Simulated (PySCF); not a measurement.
**C$_{2}$H$_{10}$N$_{2}$OSi$_{2}$: density, localisation and related maps**

Input file:

```
{"job": {"kind": "uv", "xc": "PBE0", "basis": "def2-SVPD", "nstates": 8, "ntriplets": 3}, "charge": 0, "multiplicity": 1}
C      2.109678     1.592486     0.164315
Si     0.895265     0.264975     0.743452
N      0.786162    -1.019929    -0.383037
C     -0.504509    -1.656240    -0.568865
Si    -1.847119    -0.456760     0.062169
O     -2.912213     0.079011    -1.045270
N     -0.766704     0.755920     0.630617
H      2.047181     2.468368     0.800157
H      1.925936     1.905039    -0.857766
H      3.126817     1.221840     0.222999
H      1.193112    -0.121032     2.139525
H      1.568060    -1.623262    -0.581692
H     -0.632886    -1.905350    -1.627501
H     -0.552497    -2.604081    -0.020306
H     -2.740786    -1.038535     1.054924
H     -2.609846     0.553872    -1.816199
H     -1.092649     1.595710     1.072570
```

Launched as:

```sh
OMP_NUM_THREADS=1 python probes_run.py task.json out
```

Geometry: GFN2-xTB.

These are results of PBE0/def2-SVPD, SCF density, gas phase in PySCF 2.14.0, not measurements.

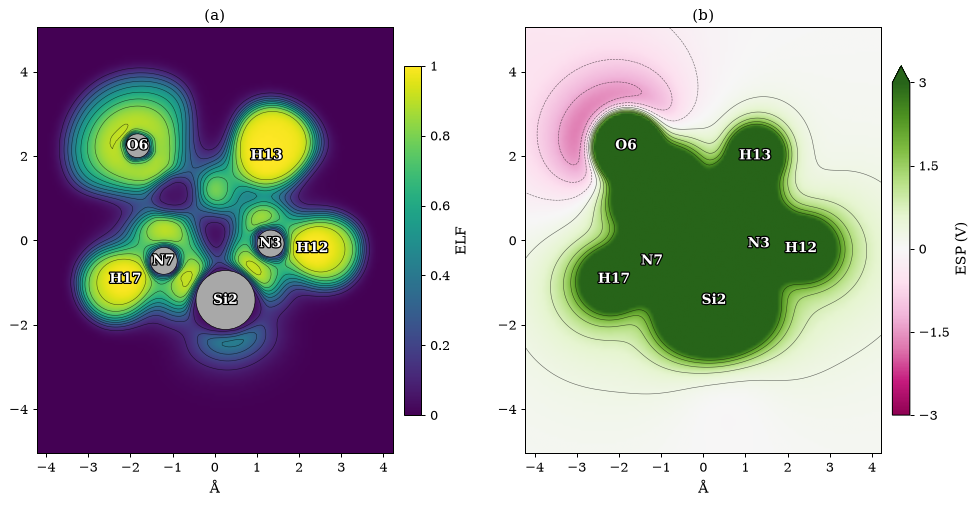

Figure 1. (a) ELF; (b) molecular electrostatic potential on the plane of atoms Si2, N3 and H12. Grey discs cover the atomic cores in the ELF map.

> Interpret the plot.

- Atoms in the plane: Si, N, O and H.
- Si–N (1.71 Å): the ELF peaks at about 0.90 between the atoms; a shared but strongly polarised pair.
- N–H (1.00 Å): the ELF climbs to about 1 towards the hydrogen, as it does in any bond to H: an ordinary covalent bond to hydrogen.
- The ELF also peaks beside O6, away from the bonds: lone-pair regions.
- In this plane, outside the dense part of the molecule, the potential is most negative (−1.7 V) near O6.

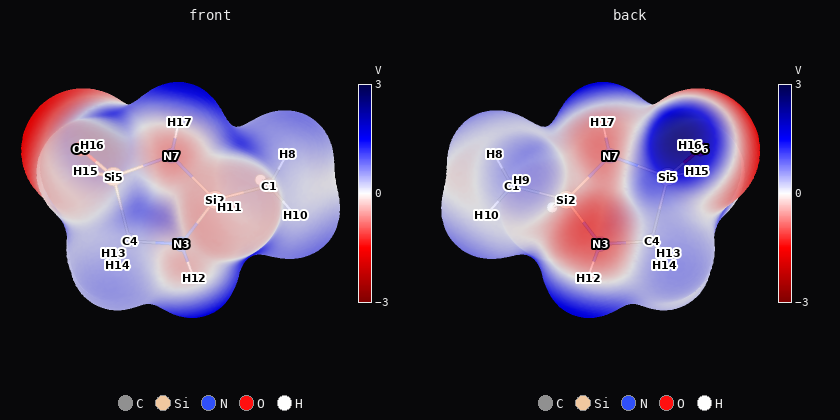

Figure 2. The molecular electrostatic potential painted on the density surface at 0.002 e/bohr³, seen from the front and from behind; the colour scale runs from red (negative) to blue (positive).

> Which sites attract a positive test charge, and which a negative one?

A positive charge is drawn to the negative regions and a negative charge to the positive ones. The most negative region (about −1.5 V, or −35 kcal/mol for a unit charge) lies over O6, the most positive (about +2.3 V, or +53 kcal/mol for a unit charge) over H16. O6 is a likely acceptor of a hydrogen bond.

The TDDFT PBE0/def2-SVPD run behind this (17 atoms in its input) took 64 s of wall time on one thread of Arm Neoverse V1, with a peak memory of 0.88 GiB. The host was shared with other jobs.
